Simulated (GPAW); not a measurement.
## CdO (honeycomb monolayer): G0W0 on several meshes in GPAW

Aim: the GW shift of CdO (honeycomb monolayer) against the k mesh.

Method: PBE and many-body steps on it, plane waves, in GPAW 26.7.0.

### Step 1. Starting point

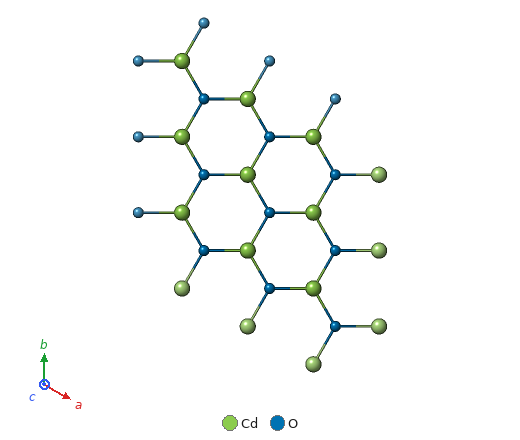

The cell as given, from above (cadmium green, oxygen blue). 3×3×1 cells are drawn. Some periodic images of atoms are drawn too.

The cell holds 2 atoms: 1 Cd and 1 O. Cell: a = 3.657 Å, b = 3.657 Å, c = 11.400 Å, α = 90.0°, β = 90.0°, γ = 120.0°. Vacuum lies along c.

Structure file:

```cif
data_structure
_symmetry_space_group_name_H-M 'P 1'
_symmetry_Int_Tables_number 1
_cell_length_a 3.6565
_cell_length_b 3.6565
_cell_length_c 11.4000
_cell_angle_alpha 90.000
_cell_angle_beta 90.000
_cell_angle_gamma 120.000
_cell_volume 132.00
loop_
_atom_site_label
_atom_site_type_symbol
_atom_site_fract_x
_atom_site_fract_y
_atom_site_fract_z
_atom_site_occupancy
Cd1 Cd 0.33333 0.66667 0.49977 1
O2 O 0.66667 0.33333 0.50013 1
```

The structure was relaxed with PBE. The runs that relaxed it are not among those shown.

### Step 2. Empty states on the mesh, 9×9×1 mesh, 224 bands

This step: GPAW 26.7.0; DFT, PBE, plane waves, PAW.

The sums over transitions need many empty states on a uniform mesh; this step solves for them.

File run.py:

```python
import json
import numpy as np
from gpaw.mpi import world
from gpaw import GPAW

calc = GPAW('gs.gpw').fixed_density(kpts={'size': (9, 9, 1), 'gamma': True},
    nbands=261,
    convergence={'bands': 224},
    txt='nscf.txt')
calc.write('full.gpw', mode='all')
res = {}
kpts = calc.get_ibz_k_points()
res['kpts'] = kpts
res['eigenvalues'] = [calc.get_eigenvalues(kpt=k) for k in range(len(kpts))]
res['n_electrons'] = calc.get_number_of_electrons()

if world.rank == 0:
    with open('result.json', 'w') as f:
        json.dump(res, f, default=lambda x: x.tolist())
```

Run with:

```sh
$ mpirun -n 8 gpaw python run.py
```

Numbers of over 12 decimals in the logs are rounded to 6 here.

The log of the run:

```text
Diagonalizing LCAO Hamiltonian
Converting LCAO to pw mode
convergence criteria:
- Maximum integral of absolute [eigenst]ate change: 4e-08 eV^2 / valence electron
maximum number of iterations: 100

SCF iterations
|iter     |     time |      energy | eigst |  dens |
|iter:   1|  |             | +4.73 |       |
|iter:   2|  |             | +3.51 |       |
|iter:   3|  |             | +2.59 |       |
[...]
|iter:  15|  |             | -7.09 |       |
|iter:  16|  |             | -7.36 |       |
|iter:  17|  |             | -7.68c|       |
SCF steps: 17
  __  _  _
 | _ |_)|_||  |
 |__||  | ||/\| - 26.7.0

Input parameters:
  mode=PW(ecut=600.0),
  convergence={'bands': 224},
  gpts=array([21, 21, 70]),
  kpts=MonkhorstPack(size=(9, 9, 1), gamma=True),
  maxiter=100,
  nbands=261,
  occupations=Occupations(name='fermi-dirac', width=0.001, fixmagmom=False),
  parallel={},
  xc=XC(name='PBE')
# Writing to full.gpw (mode='all')
  [... matrices ...]

timing:  # [seconds]
  Total: 0.245  # ━━━━━━━━━━━━━━━━━━━━━━━━━━━━━━━━━━━━━━━━━━━━━━━━━━━━━━━━━━━
```

The job ended after 2.2 min (8 MPI ranks of Arm Neoverse N1, shared host; peak memory 1.8 GiB).

This step gave:

- gap: 0.7776 eV
- k of the valence top: 0, 0, 0
- k of the conduction bottom: 0, 0, 0
- least direct gap: 0.7776 eV
- k points computed: 12
- lowest point of the top converged band, above the valence top: 77.9020 eV

On this mesh the gap is 0.778 eV.

### Step 3. 9×9×1

Now the one-shot GW correction: screening in the RPA, then the self-energy of the levels asked for.

This step: G0W0 on PBE, plane waves, PAW.

File run.py:

```python
import json
import numpy as np
from gpaw.mpi import world
from gpaw.response.g0w0 import G0W0

gw = G0W0('full.gpw',
    filename='gw',
    kpts=[0],
    bands=(7, 11),
    ecut=48,
    nbands=99,
    truncation='2D',
    integrate_gamma='sphere',
    q0_correction=True,
    frequencies={'type': 'nonlinear', 'domega0': 0.15, 'omega2': 15.0},
    eta=0.1,
    nblocksmax=True)
gw.calculate()
res = {mode: {k: v for k, v in r.items() if k != 'sigma_eskwn'}
       for mode, r in gw.all_results.items()}

if world.rank == 0:
    with open('result.json', 'w') as f:
        json.dump(res, f, default=lambda x: x.tolist())
```

Run with:

```sh
$ mpirun -n 8 gpaw python run.py
```

The log of the run:

```text
Using integrator: PointIntegrator
NonLinearFrequencyDescriptor(from 0.000 to 66.134 eV, 157 points)
Nonperiodic BCs:  [False False  True]
Using integrator: PointIntegrator
NonLinearFrequencyDescriptor(from 0.000 to 66.134 eV, 157 points)
Nonperiodic BCs:  [False False  True]
Applying analytical 2D correction to W:
    Evaluating Gamma point contribution to W on a 13x13x1 grid
  ___  _ _ _
 |   || | | |
 | | || | | |
 |__ ||_____|
 |___|

BZ k-points: Symmetries present (total): 6

  [... matrices ...]
81 k-points: 9 x 9 x 1 Monkhorst-Pack grid
12 k-points in the irreducible part of the Brillouin zone
       k-points in crystal coordinates                weights
   0:     0.00000000    0.00000000    0.00000000          1/81
   1:     0.11111111    0.00000000    0.00000000          6/81
   2:     0.22222222   -0.11111111    0.00000000          6/81
   3:     0.22222222    0.00000000    0.00000000          6/81
   4:     0.33333333   -0.11111111    0.00000000         12/81
   5:     0.33333333    0.00000000    0.00000000          6/81
   6:     0.33333333    0.33333333    0.00000000          2/81
   7:     0.44444444   -0.22222222    0.00000000          6/81
   8:     0.44444444   -0.11111111    0.00000000         12/81
   9:     0.44444444    0.00000000    0.00000000          6/81
          ...
  11:     0.44444444    0.44444444    0.00000000          6/81

Distributing spins, k-points and bands (1 x 1 x 4) over 1 process
Number of blocks: 8

Quasi particle states:
k-points (IBZ indices): [0]
Band range: (7, 11)
  [... matrices ...]
Computational parameters:
Plane wave cut-off: 48 eV
Number of bands: 99
Coulomb cutoff: 2D
Broadening: 0.1 eV

fxc modes: GW
Kernel: RPA
Using full-frequency real axis integration
Summing all q:

Calculating screened Coulomb potential
2D Coulomb truncation
NonLinearFrequencyDescriptor(from 0.000 to 66.134 eV, 157 points)
Removing empty qpoint cache files...

Calculating chi0 body with:
    Ground state adapter containing:
    Number of spins: 1
    Number of kpoints: 81
    Number of irreducible kpoints: 12
    Number of completely occupied states: 9
    Number of partially occupied states: 9
    Occupied states memory: 4.239349 M / cpu

    Linear response parametrization:
    q_c: [0.0, 0.0, 0.0]
    Number of frequency points: 157
    Planewave cutoff: 48.0
    Number of bands: 99
    Number of planewaves: 97
    Broadening (eta): 0.1
    comm.size: 8
    kncomm.size: 1
    blockcomm.size: 8

    Memory estimate of potentially large arrays:
        chi0_wGG: 2.817560 M / cpu
Integrating chi0 body.

Symmetries of q_c:
    Direct symmetries (Uq -> q): 6
    Indirect symmetries (TUq -> q): 6
In total 12 allowed symmetries.

  [... matrices ...]
12 groups of equivalent kpoints. 85.185185% reduction.

Integral kind: spectral function
Integrating chi0 head and wings.

Symmetries of q_c:
    Direct symmetries (Uq -> q): 6
    Indirect symmetries (TUq -> q): 6
In total 12 allowed symmetries.

  [... matrices ...]
12 groups of equivalent kpoints. 85.185185% reduction.

Integral kind: spectral function wings

Calculating chi0 body with:
    Ground state adapter containing:
    Number of spins: 1
    Number of kpoints: 81
    Number of irreducible kpoints: 12
    Number of completely occupied states: 9
    Number of partially occupied states: 9
    Occupied states memory: 4.239349 M / cpu

[... the further q-points ...]

Results:
f:      Occupation numbers
eps:     KS-eigenvalues [eV]
vxc:     KS vxc [eV]
exx:     Exact exchange [eV]
sigma:   Self-energies [eV]
dsigma:  Self-energy derivatives
Z:       Renormalization factors
qp:      QP-energies [eV]

k-point 0 (0): (0.000, 0.000, 0.000)                GW
band       f     eps     vxc     exx   sigma  dsigma       Z      qp
                                                                   GW
   7   1.000  -2.788 -24.235 -28.659   3.620  -0.529   0.654  -3.313
   8   1.000  -2.787 -24.235 -28.659   3.620  -0.529   0.654  -3.313
   9   0.000  -2.010 -11.155  -7.743  -2.272  -0.417   0.706  -1.206
  10   0.000   1.348  -6.937  -4.382  -1.615  -0.424   0.702   2.008
```

It took 2.3 min on 8 MPI ranks; peak memory 3.3 GiB.

Numbers from this step:

```
G0W0 gap on the points computed              : 2.107 eV
least direct G0W0 gap on the computed points : 2.107 eV
Z at the valence top                         : 0.6538
Z at the conduction bottom                   : 0.7055
starting gap on the mesh                     : 0.7776 eV
k of the valence top                         : 0, 0, 0
k of the conduction bottom                   : 0, 0, 0
```

The gap on the mesh goes from 0.78 eV to 2.11 eV, a correction of +1.33 eV.

### Step 4. Empty states on the mesh, 6×6×1 mesh, 109 bands

This step: DFT, PBE, plane waves, PAW.

File run.py:

```python
import json
import numpy as np
from gpaw.mpi import world
from gpaw import GPAW

calc = GPAW('gs.gpw').fixed_density(kpts={'size': (6, 6, 1), 'gamma': True},
    nbands=127,
    convergence={'bands': 109},
    txt='nscf.txt')
calc.write('full.gpw', mode='all')
res = {}
kpts = calc.get_ibz_k_points()
res['kpts'] = kpts
res['eigenvalues'] = [calc.get_eigenvalues(kpt=k) for k in range(len(kpts))]
res['n_electrons'] = calc.get_number_of_electrons()

if world.rank == 0:
    with open('result.json', 'w') as f:
        json.dump(res, f, default=lambda x: x.tolist())
```

Run with:

```sh
$ mpirun -n 8 gpaw python run.py
```

The log of the run:

```text
Diagonalizing LCAO Hamiltonian
Converting LCAO to pw mode
convergence criteria:
- Maximum integral of absolute [eigenst]ate change: 4e-08 eV^2 / valence electron
maximum number of iterations: 100

SCF iterations
|iter     |     time |      energy | eigst |  dens |
|iter:   1|  |             | +4.33 |       |
|iter:   2|  |             | +3.04 |       |
|iter:   3|  |             | +1.94 |       |
[...]
|iter:  15|  |             | -6.94 |       |
|iter:  16|  |             | -7.35 |       |
|iter:  17|  |             | -7.59c|       |
SCF steps: 17
  __  _  _
 | _ |_)|_||  |
 |__||  | ||/\| - 26.7.0

Input parameters:
  mode=PW(ecut=600.0),
  convergence={'bands': 109},
  gpts=array([21, 21, 70]),
  kpts=MonkhorstPack(size=(6, 6, 1), gamma=True),
  maxiter=100,
  nbands=127,
  occupations=Occupations(name='fermi-dirac', width=0.001, fixmagmom=False),
  parallel={},
  xc=XC(name='PBE')
# Writing to full.gpw (mode='all')
  [... matrices ...]

timing:  # [seconds]
  Total: 0.117  # ━━━━━━━━━━━━━━━━━━━━━━━━━━━━━━━━━━━━━━━━━━━━━━━━━━━━━━━━━━━
```

Elapsed: 37 s, on 8 MPI ranks; peak memory 1.5 GiB.

This step gave:

```
gap                                                           : 0.7776 eV
k of the valence top                                          : 0, 0, 0
k of the conduction bottom                                    : 0, 0, 0
least direct gap                                              : 0.7776 eV
k points computed                                             : 7
lowest point of the top converged band, above the valence top : 47.64 eV
```

On this mesh the gap is 0.778 eV.

### Step 5. 6×6×1

This step: G0W0 on PBE, plane waves, PAW.

File run.py:

```python
import json
import numpy as np
from gpaw.mpi import world
from gpaw.response.g0w0 import G0W0

gw = G0W0('full.gpw',
    filename='gw',
    kpts=[0],
    bands=(7, 11),
    ecut=48,
    nbands=99,
    truncation='2D',
    integrate_gamma='sphere',
    q0_correction=True,
    frequencies={'type': 'nonlinear', 'domega0': 0.15, 'omega2': 15.0},
    eta=0.1,
    nblocksmax=True)
gw.calculate()
res = {mode: {k: v for k, v in r.items() if k != 'sigma_eskwn'}
       for mode, r in gw.all_results.items()}

if world.rank == 0:
    with open('result.json', 'w') as f:
        json.dump(res, f, default=lambda x: x.tolist())
```

Run with:

```sh
$ mpirun -n 8 gpaw python run.py
```

The log of the run:

```text
Using integrator: PointIntegrator
NonLinearFrequencyDescriptor(from 0.000 to 66.134 eV, 157 points)
Nonperiodic BCs:  [False False  True]
Using integrator: PointIntegrator
NonLinearFrequencyDescriptor(from 0.000 to 66.134 eV, 157 points)
Nonperiodic BCs:  [False False  True]
Applying analytical 2D correction to W:
    Evaluating Gamma point contribution to W on a 19x19x1 grid
  ___  _ _ _
 |   || | | |
 | | || | | |
 |__ ||_____|
 |___|

BZ k-points: Symmetries present (total): 6

  [... matrices ...]
36 k-points: 6 x 6 x 1 Monkhorst-Pack grid + [1/12,1/12,0.000000]
7 k-points in the irreducible part of the Brillouin zone
       k-points in crystal coordinates                weights
   0:     0.00000000    0.00000000    0.00000000          1/36
   1:     0.16666667    0.00000000    0.00000000          6/36
   2:     0.33333333   -0.16666667    0.00000000          6/36
   3:     0.33333333    0.00000000    0.00000000          6/36
   4:     0.33333333    0.33333333    0.00000000          2/36
   5:     0.50000000    0.33333333    0.00000000         12/36
   6:     0.50000000    0.50000000    0.00000000          3/36

Distributing spins, k-points and bands (1 x 1 x 4) over 1 process
Number of blocks: 8

Quasi particle states:
k-points (IBZ indices): [0]
Band range: (7, 11)
  [... matrices ...]
Computational parameters:
Plane wave cut-off: 48 eV
Number of bands: 99
Coulomb cutoff: 2D
Broadening: 0.1 eV

fxc modes: GW
Kernel: RPA
Using full-frequency real axis integration
Summing all q:

Calculating screened Coulomb potential
2D Coulomb truncation
NonLinearFrequencyDescriptor(from 0.000 to 66.134 eV, 157 points)
Removing empty qpoint cache files...

Calculating chi0 body with:
    Ground state adapter containing:
    Number of spins: 1
    Number of kpoints: 36
    Number of irreducible kpoints: 7
    Number of completely occupied states: 9
    Number of partially occupied states: 9
    Occupied states memory: 4.239349 M / cpu

    Linear response parametrization:
    q_c: [1.3877787807814457e-17, 1.3877787807814457e-17, 0.0]
    Number of frequency points: 157
    Planewave cutoff: 48.0
    Number of bands: 99
    Number of planewaves: 97
    Broadening (eta): 0.1
    comm.size: 8
    kncomm.size: 1
    blockcomm.size: 8

    Memory estimate of potentially large arrays:
        chi0_wGG: 2.817560 M / cpu
Integrating chi0 body.

Symmetries of q_c:
    Direct symmetries (Uq -> q): 6
    Indirect symmetries (TUq -> q): 6
In total 12 allowed symmetries.

  [... matrices ...]
7 groups of equivalent kpoints. 80.555556% reduction.

Integral kind: spectral function
Integrating chi0 head and wings.

Symmetries of q_c:
    Direct symmetries (Uq -> q): 6
    Indirect symmetries (TUq -> q): 6
In total 12 allowed symmetries.

  [... matrices ...]
7 groups of equivalent kpoints. 80.555556% reduction.

Integral kind: spectral function wings

Calculating chi0 body with:
    Ground state adapter containing:
    Number of spins: 1
    Number of kpoints: 36
    Number of irreducible kpoints: 7
    Number of completely occupied states: 9
    Number of partially occupied states: 9
[... the further q-points ...]

Results:
f:      Occupation numbers
eps:     KS-eigenvalues [eV]
vxc:     KS vxc [eV]
exx:     Exact exchange [eV]
sigma:   Self-energies [eV]
dsigma:  Self-energy derivatives
Z:       Renormalization factors
qp:      QP-energies [eV]

k-point 0 (0): (0.000, 0.000, 0.000)                GW
band       f     eps     vxc     exx   sigma  dsigma       Z      qp
                                                                   GW
   7   1.000  -2.788 -24.235 -28.742   3.720  -0.609   0.621  -3.277
   8   1.000  -2.787 -24.235 -28.742   3.720  -0.609   0.621  -3.277
   9   0.000  -2.010 -11.155  -7.612  -2.435  -0.541   0.649  -1.291
  10   0.000   1.348  -6.937  -4.376  -1.735  -0.527   0.655   1.889
```

It took 39 s on 8 MPI ranks; peak memory 2.6 GiB; 5.2 min of CPU time.

This step gave:

| Quantity | Value |
| --- | --- |
| G0W0 gap on the points computed | 1.985 eV |
| least direct G0W0 gap on the computed points | 1.985 eV |
| Z at the valence top | 0.6214 |
| Z at the conduction bottom | 0.6490 |
| starting gap on the mesh | 0.7776 eV |
| k of the valence top | 0, 0, 0 |
| k of the conduction bottom | 0, 0, 0 |

Against G0W0 in GPAW (9×9×1 mesh, 99 bands, screening to 48 eV, full frequency, Hilbert transform), the gap moves by −0.122 eV.

### Step 6. The runs together

Times are wall times on 8 MPI ranks of Arm Neoverse N1, shared host, good to a factor of about two.

| run | mesh | bands | screening cutoff (eV) | DFT gap (eV) | gap on the mesh (eV) | direct (eV) | time |
| --- | --- | --- | --- | --- | --- | --- | --- |
| 9×9×1 | 9×9×1 | 99 | 48 | 0.778 | 2.107 | 2.107 | 2.3 min |
| 6×6×1 | 6×6×1 | 99 | 48 | 0.778 | 1.985 | 1.985 | 39 s |

### Step 7. What came out

| Quantity | Value |
| --- | --- |
| 9×9×1 | 2.107 eV |
| 6×6×1 | 1.985 eV |
| known limits | not at the basis limit; d shell near the gap, gap tends to lie low; no spin-orbit coupling |

In words: 6×6×1: −0.122 eV against 9×9×1. Bands and cutoff are finite, so the gap is not at the basis limit. The miss can reach some tenths of an eV and take either sign; the mesh is an error of its own. These stock PAW sets were not made for GW. In the G0W0 runs levels were corrected at 1 k point alone, so a gap called «on the mesh» is the least over those, and an edge elsewhere would be missed. A d shell, filled or nearly so, lies near the gap. One-shot GW converges very slowly in bands there, not always from below, and on a semilocal start the gap tends to come out low; starts rich in exact exchange can overshoot instead. The many-body steps are scalar-relativistic: spin-orbit coupling is not in them.

[Paths, hosts, dates, memory and timing lines, banners, echoed tables and standing remarks are left out of the program output.]

[Logs are printed without paths, hosts, clocks, repeated set-up lines and the standing remarks that a program may print on its own settings, such as how far it seeks lower states.]

[Runs of the session that timed out or met a known fault of the program may be left out.]

[Hosts, paths, dates, database ids (printed as entryN), source tags and the programs' standing remarks are cut or masked in the printed files.]
